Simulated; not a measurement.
NiSeS (slab)

The calculation's input:

```
crystal:
  lattice:
    - [3.4062372608, 0.0, 0.0]
    - [-1.7031186304, 2.9498879992, 0.0]
    - [0.0, 0.0, 22.4904099925]
  atoms:
    - { symbol: Ni, position: [0.0, 0.0, 0.2622978869] }
    - { symbol: S, position: [0.3333333333, 0.6666666667, 0.3110305681] }
    - { symbol: Se, position: [0.3333333333, 0.6666666667, 0.2000852809] }
    - { symbol: Ni, position: [0.8333333333, 1.6666666667, 0.5164153084] }
    - { symbol: S, position: [0.5, 1.0, 0.5651479896] }
    - { symbol: Se, position: [0.5, 1.0, 0.4542027024] }
basis:
  ecutwfc: 420
kpoints:
  mp_grid: { grid: [12, 12, 1] }
hamiltonian:
  xc: pbe
  dispersion: d3bj
scf:
  occupations: { method: gaussian, width: 0.1 }
output:
  forces: true
  eigenvalues: true
  write_density: true
  write_potential: true
  elf: true
  volumetric_format: npy
efield:
  axis: 3
  dipole_correction: true
  ramp_width: 0.04
```

Command:

```sh
dft run input.yaml --threads 1 --pin off --max-ram 3072MiB --backend cpu --events-out ev --progress --plain --runs-dir out
```

Not relaxed (largest force 0.4 eV/Å); computed without spin polarisation.

All numbers below come from DFT PBE+D3(BJ), scalar-relativistic, plane waves, PAW.

Question: What can the converged valence pseudo-density and electron localisation function tell about the bonding?

Answer: Ni–S (2.25 Å): ρ at the midpoint is about 0.61 e/Å³; the ELF peaks at about 0.85 in the valence shell of S, 0.8 Å from its nucleus, and is about 0.50 at the midpoint.
Ni–Se (2.41 Å): the density is about 0.49 e/Å³ at the midpoint; the ELF is about 0.50 at the midpoint.
Se–S (2.50 Å): the density is about 0.47 e/Å³ at the midpoint; the ELF peaks at about 0.65 in the valence shell of S, 0.8 Å from its nucleus, and drops to about 0.45 between the two atoms.

Question: Metal or insulator at this level of theory?

Answer: It is metallic or semimetallic at this level of theory: no gap opens.

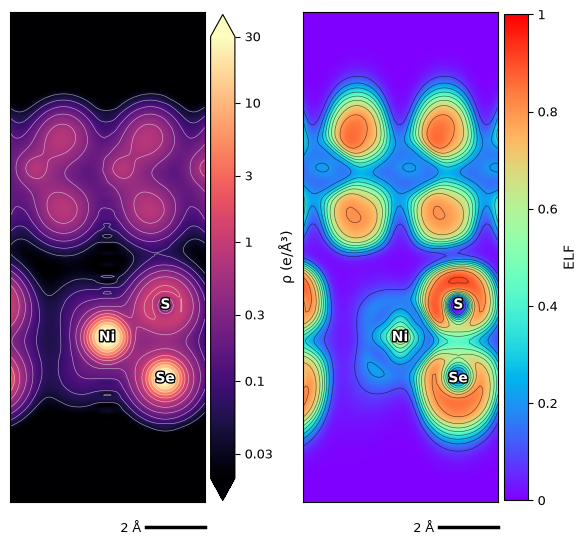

Computed valence pseudo-density and electron localisation function on the (110) plane of the calculation cell, a cut from vacuum to vacuum, in this order. Atoms just off the plane (Ni, 0.9 Å away, S, 0.9 Å away and Se, 0.9 Å away) can leave unmarked features too.

The density is the valence pseudo-density of a PAW calculation; it isn't the true density close to the nuclei.

Run time: the PBE+D3(BJ) single point behind this (6 atoms in its input) took 27 s of wall time on one thread of Intel Xeon 6975P-C (Granite Rapids), with a peak memory of 0.68 GiB. The host was shared, and the program was a development build.
